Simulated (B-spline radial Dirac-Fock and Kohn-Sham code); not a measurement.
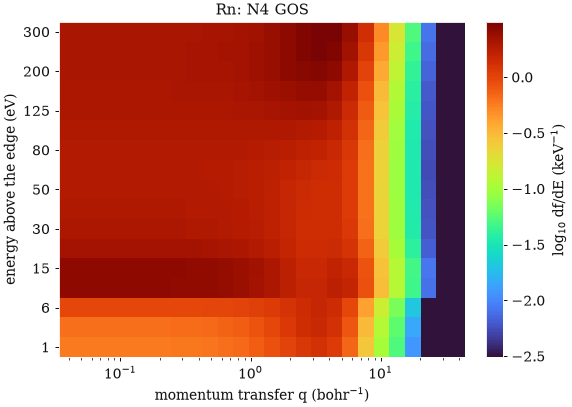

Fig. 1. The generalised oscillator strength of one subshell against momentum transfer and energy above the edge (a Bethe surface; one row an energy, not to scale). System: neutral radon, N4 (4d3/2) edge at 567.0 eV. Level of theory: first Born approximation, a Dirac–Hartree–Slater potential with a Latter tail, continuum alone (no white lines); calculated with a radial B-spline solver.

At 65 eV above the edge the optical limit (small q) is 1.89 keV⁻¹; the strength is flat at small q (the dipole region) and has dropped to half near q ≈ 6.4 bohr⁻¹. At 20 eV above the edge the optical limit is 2.19 keV⁻¹.
